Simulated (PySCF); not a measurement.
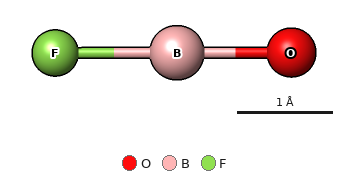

*The input geometry (ball-and-stick view, seen on its broad side).*

Bond lengths as drawn: B–F 1.28 Å and B–O 1.21 Å.

# Geometry relaxation, with input and output: BOF

- system: BOF
- method: BP86/def2-SVP, RKS (PySCF 2.14.0)

The geometry comes from this level: PBE0-D4/def2-TZVP symmetrised.

The input (input.py):
```python
# O=BF
from pyscf import gto, dft, symm
from pyscf.hessian import thermo
from pyscf.geomopt.geometric_solver import kernel as optimise

mol = gto.M(
    atom='O 0.000000 0.000000 -1.231327; B 0.000000 0.000000 -0.025405; F 0.000000 0.000000 1.256732',
    verbose=3,
    max_memory=1860,
    basis='def2-svp',
)

mf = dft.RKS(mol)
mf.xc = 'bp86'
mf.conv_tol = 1e-10
mf.grids.level = 4
converged, mol_eq = optimise(mf, maxsteps=80)
print('converged:', converged)
print(mol_eq.tostring())

mf.reset(mol_eq)
mol = mol_eq
mf.kernel()
energy = mf.e_tot
print('E(%s) = %.9f' % ('BP86', energy))
hess = mf.Hessian().kernel()
modes = thermo.harmonic_analysis(mol, hess)
thermo.dump_normal_mode(mol, modes)
symm.geom.TOLERANCE = 1e-3  # for the symmetry number
th = thermo.thermo(mf, modes['freq_au'], 298.15, 101325)
thermo.dump_thermo(mol, th)
```

Command:
```bash
OMP_NUM_THREADS=1 python input.py
```

What the program printed:
```
#|     Arguments passed to driver run_optimizer():      |#
customengine              <pyscf.geomopt.geometric_solver.PySCFEngine object>
maxiter                   80
----------------------------------------------------------
Custom engine selected.
Bonds will be generated from interatomic distances less than 1.20 times sum of covalent radii
9 internal coordinates being used (instead of 9 Cartesians)
Internal coordinate system (atoms numbered from 1):
Distance 1-2
Distance 2-3
LinearAngleX 1-2-3
LinearAngleY 1-2-3
Translation-X 1-3
Translation-Y 1-3
Translation-Z 1-3
Rotation-A 1-3
Rotation-B 1-3
Rotation-C 1-3
<class 'geometric.internal.Distance'> : 2
<class 'geometric.internal.LinearAngle'> : 2
<class 'geometric.internal.TranslationX'> : 1
<class 'geometric.internal.TranslationY'> : 1
<class 'geometric.internal.TranslationZ'> : 1
<class 'geometric.internal.RotationA'> : 1
<class 'geometric.internal.RotationB'> : 1
<class 'geometric.internal.RotationC'> : 1
> ===== Optimization Info: ====
> Job type: Energy minimization
> Maximum number of optimization cycles: 80
> Initial / maximum trust radius (Angstrom): 0.100 / 0.300
> Convergence Criteria:
> Will converge when all 5 criteria are reached:
>  |Delta-E| < 1.00e-06
>  RMS-Grad  < 3.00e-04
>  Max-Grad  < 4.50e-04
>  RMS-Disp  < 1.20e-03
>  Max-Disp  < 1.80e-03
> === End Optimization Info ===

Geometry optimization cycle 1
Cartesian coordinates (Angstrom)
 Atom        New coordinates             dX        dY        dZ
   O   0.000000   0.000000  -1.231327    0.000000  0.000000  0.000000
   B   0.000000   0.000000  -0.025405    0.000000  0.000000  0.000000
   F   0.000000   0.000000   1.256732    0.000000  0.000000  0.000000

WARN: Mole.unit (angstrom) is changed to Bohr

converged SCF energy = -199.845067862265
--------------- RKS_Scanner gradients ---------------
         x                y                z
0 O     0.0000000000    -0.0000000000     0.0231012681
1 B     0.0000000000    -0.0000000000    -0.0091429666
2 F    -0.0000000000    -0.0000000000    -0.0139531344
----------------------------------------------
cycle 1: E = -199.845067862  dE = -199.845  norm(grad) = 0.0284948
Step    0 : Gradient = 1.645e-02/2.310e-02 (rms/max) Energy = -199.8450678623
Hessian Eigenvalues: 5.00000e-02 5.00000e-02 5.00000e-02 ... 2.50000e-01 7.24086e-01 1.01903e+00

Geometry optimization cycle 2
Cartesian coordinates (Angstrom)
 Atom        New coordinates             dX        dY        dZ
   O  -0.000000   0.000000  -1.242778   -0.000000  0.000000 -0.011451
   B  -0.000000   0.000000  -0.024861   -0.000000  0.000000  0.000544
   F   0.000000   0.000000   1.267475    0.000000  0.000000  0.010743
converged SCF energy = -199.84551167132
--------------- RKS_Scanner gradients ---------------
         x                y                z
0 O     0.0000000000    -0.0000000000     0.0020682418
1 B     0.0000000000     0.0000000000     0.0008520292
2 F    -0.0000000000     0.0000000000    -0.0029164935
----------------------------------------------
cycle 2: E = -199.845511671  dE = -0.000443809  norm(grad) = 0.00367553
Step    1 : Displace = 9.071e-03/1.140e-02 (rms/max) Trust = 1.000e-01 (=) Grad = 2.122e-03/2.916e-03 (rms/max) E (change) = -199.8455116713 (-4.438e-04) Quality = 1.120
Hessian Eigenvalues: 4.99999e-02 5.00000e-02 5.00000e-02 ... 2.50000e-01 6.40906e-01 1.00154e+00

Geometry optimization cycle 3
Cartesian coordinates (Angstrom)
 Atom        New coordinates             dX        dY        dZ
   O  -0.000000   0.000000  -1.244512   -0.000000  0.000000 -0.001734
   B  -0.000000   0.000000  -0.025310   -0.000000 -0.000000 -0.000449
   F   0.000000  -0.000000   1.269520    0.000000 -0.000000  0.002045
converged SCF energy = -199.845521697579
--------------- RKS_Scanner gradients ---------------
         x                y                z
0 O    -0.0000000000     0.0000000000    -0.0001452665
1 B    -0.0000000000     0.0000000000     0.0005381933
2 F    -0.0000000000     0.0000000000    -0.0003895937
----------------------------------------------
cycle 3: E = -199.845521698  dE = -1.00263e-05  norm(grad) = 0.000680101
Step    2 : Displace = 1.569e-03/2.091e-03 (rms/max) Trust = 1.414e-01 (+) Grad = 3.927e-04/5.382e-04 (rms/max) E (change) = -199.8455216976 (-1.003e-05) Quality = 1.068
Hessian Eigenvalues: 4.99982e-02 5.00000e-02 5.00000e-02 ... 2.50000e-01 5.61475e-01 1.05273e+00

Geometry optimization cycle 4
Cartesian coordinates (Angstrom)
 Atom        New coordinates             dX        dY        dZ
   O  -0.000000   0.000000  -1.244636    0.000000 -0.000000 -0.000124
   B   0.000000  -0.000000  -0.025485    0.000000 -0.000000 -0.000175
   F   0.000000  -0.000000   1.269701    0.000000 -0.000000  0.000181
converged SCF energy = -199.84552193751
--------------- RKS_Scanner gradients ---------------
         x                y                z
0 O    -0.0000000000     0.0000000000    -0.0000757104
1 B     0.0000000000    -0.0000000000     0.0001205947
2 F     0.0000000000    -0.0000000000    -0.0000414552
----------------------------------------------
cycle 4: E = -199.845521938  dE = -2.3993e-07  norm(grad) = 0.000148303
```

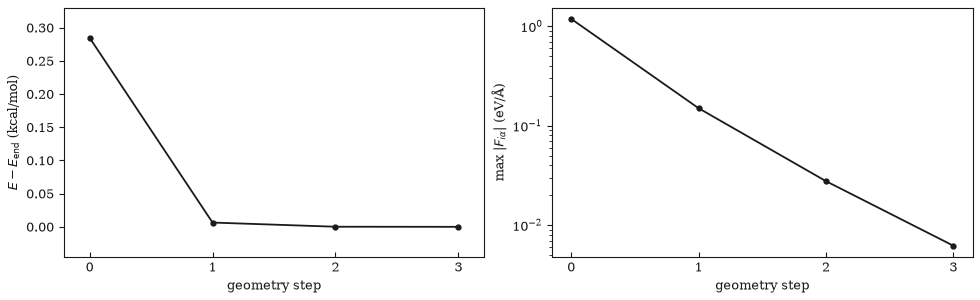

*Progress of the relaxation, step by step (steps are counted from 0).*

The largest moves after the best rigid fit, 0.013 Å, are those of O1 and F3. Largest moves by element: O 0.013 Å, F 0.013 Å. B stays in place. Distances before and after: O1–B2 1.206 → 1.219 Å, B2–F3 1.282 → 1.295 Å. Over 3 geometry steps the energy falls by 0.28 kcal/mol. The largest force component goes from 1.2 to 0.0062 eV/Å. (Atoms are counted from 1 in the order of the input.)

```
Step    3 : Displace = 1.572e-04/2.203e-04 (rms/max) Trust = 2.000e-01 (+) Grad = 8.562e-05/1.206e-04 (rms/max) E (change) = -199.8455219375 (-2.399e-07) Quality = 1.731
Hessian Eigenvalues: 4.99982e-02 5.00000e-02 5.00000e-02 ... 2.50000e-01 5.61475e-01 1.05273e+00
Converged! =D

converged: True
O          -0.00000000        0.00000000       -1.24463592
B           0.00000000       -0.00000000       -0.02548485
F           0.00000000       -0.00000000        1.26970112
converged SCF energy = -199.84552193751
E(BP86) = -199.845521938
Mode                                 0                   1                   2
Irrep
Freq [cm^-1]                      476.8057            476.8057            991.5074
Reduced mass [au]                  11.8556             11.8556             17.1874
Force const [Dyne/A]                1.5880              1.5880              9.9552
Char temp [K]                     686.0172            686.0172           1426.5584
Normal mode                   x     y     z       x     y     z       x     y     z
       0   O                 0.09  0.00  0.00    0.00 -0.09 -0.00    0.00 -0.00  0.16
       1   B                -0.27 -0.00  0.00   -0.00  0.27  0.00    0.00 -0.00  0.06
       2   F                 0.07  0.00 -0.00    0.00 -0.07 -0.00   -0.00  0.00 -0.17
Mode                                 3
Irrep
Freq [cm^-1]                     2112.6177
Reduced mass [au]                  11.9086
Force const [Dyne/A]               31.3150
Char temp [K]                    3039.5866
Normal mode                   x     y     z
       0   O                 0.00 -0.00  0.12
       1   B                -0.00  0.00 -0.26
       2   F                 0.00 -0.00  0.05
temperature 298.1500 [K]
pressure 101325.00 [Pa]
Rotational constants [GHz] inf 9.17509 9.17509
Symmetry number 1
Zero-point energy (ZPE) 0.00924 [Eh]   24270.654 [J/mol]
                           tot       elec      trans        rot        vib
Entropy [J/mol/K]       225.373      0.000    156.443     62.507      6.423
Cv [J/mol/K]             33.327      0.000     12.472      8.314     12.541
Cp [J/mol/K]             41.641      0.000     20.786      8.314     12.541
Internal energy [J/mol]                      3718.434   2478.956  25641.435
Internal energy [Eh]   -199.83340  -199.84552
Enthalpy [J/mol]                             6197.391   2478.956  25641.435
Enthalpy [Eh]          -199.83245
Gibbs free energy [J/mol]                  -40446.126 -16157.381  23726.469
Gibbs free energy [Eh] -199.85804
```

Trajectory as extended XYZ (Å, eV, eV/Å), 4 frames, from step=0 to step=3:
```
3
Properties=species:S:1:pos:R:3:forces:R:3 step=0 energy=-5438.06133
O     0.0000    0.0000   -1.2313    0.0000   0.0000  -1.1879
B     0.0000    0.0000   -0.0254    0.0000   0.0000   0.4702
F     0.0000    0.0000    1.2567    0.0000   0.0000   0.7175
3
Properties=species:S:1:pos:R:3:forces:R:3 step=1 energy=-5438.07341
O     0.0000    0.0000   -1.2428    0.0000   0.0000  -0.1064
B     0.0000    0.0000   -0.0249    0.0000   0.0000  -0.0438
F     0.0000    0.0000    1.2675    0.0000   0.0000   0.1500
3
Properties=species:S:1:pos:R:3:forces:R:3 step=2 energy=-5438.07368
O     0.0000    0.0000   -1.2445    0.0000   0.0000   0.0075
B     0.0000    0.0000   -0.0253    0.0000   0.0000  -0.0277
F     0.0000    0.0000    1.2695    0.0000   0.0000   0.0200
3
Properties=species:S:1:pos:R:3:forces:R:3 step=3 energy=-5438.07369
O     0.0000    0.0000   -1.2446    0.0000   0.0000   0.0039
B     0.0000    0.0000   -0.0255    0.0000   0.0000  -0.0062
F     0.0000    0.0000    1.2697    0.0000   0.0000   0.0021
```

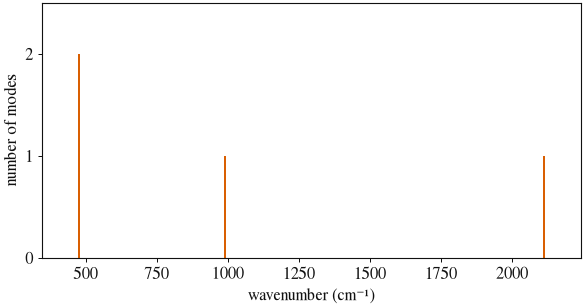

*Harmonic vibrational wavenumbers from the force constants; neighbouring modes closer than 7 cm⁻¹ are counted in one stick.*

4 modes from 477 to 2113 cm⁻¹, none imaginary.

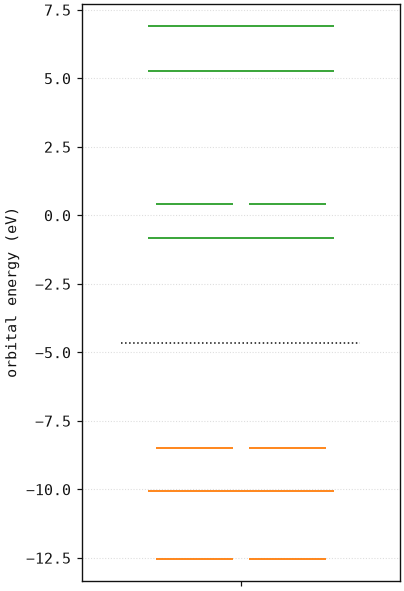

*Orbital energies near the frontier; the dotted line parts filled from empty levels, and levels within 0.02 eV of each other stand side by side.*

Highest filled −8.49 eV, lowest empty −0.83 eV, 7.66 eV apart.

Results in brief:

```json
{"quantity": "outcome", "value": "converged"}
{"quantity": "total energy", "value": "−199.845522 hartree"}
{"quantity": "basis functions", "value": "42"}
{"quantity": "HOMO", "value": "−8.49 eV"}
{"quantity": "LUMO", "value": "−0.83 eV"}
{"quantity": "zero-point energy", "value": "0.009244 hartree"}
{"quantity": "dipole moment", "value": "1.89 D"}
{"quantity": "wavenumbers, lowest and highest", "value": "477 and 2113 cm⁻¹"}
{"quantity": "hardware", "value": "1 thread of Arm Neoverse V1, 24 GiB of memory available, shared host"}
{"quantity": "wall time", "value": "26 s"}
{"quantity": "peak memory", "value": "0.63 GiB"}
```
